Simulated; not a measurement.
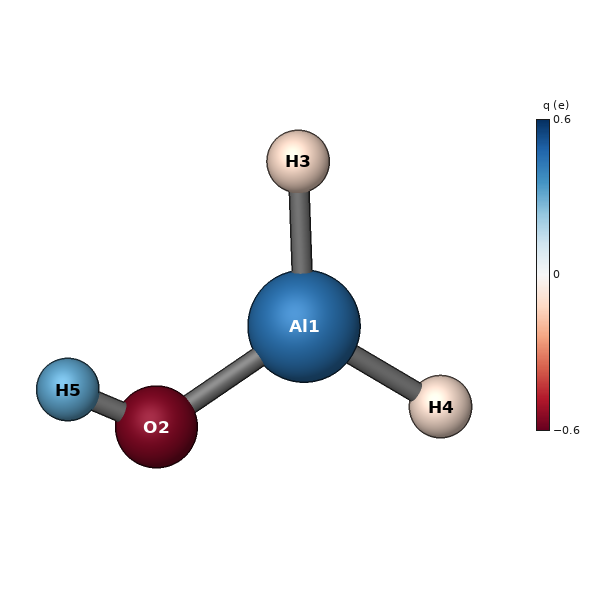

Atoms are coloured by their Mulliken charges. Computed geometry: PBE0-D4/def2-TZVP optimisation. Properties computed with RKS PBE0-D4/def2-TZVP.

Give the Mulliken charges atom by atom.

| atom | value (e) |
| --- | --- |
| Al1 | 0.45 |
| O2 | −0.55 |
| H3 | −0.11 |
| H4 | −0.10 |
| H5 | 0.32 |

Mulliken values depend strongly on the basis set and can even reverse the polarity of a bond.

Timing: the PBE0-D4/def2-TZVP vibrational analysis behind this (5 atoms in its input) took 8.5 s of wall time on 4 threads of Arm Neoverse V2. The host was shared with other jobs. The program was a development build.
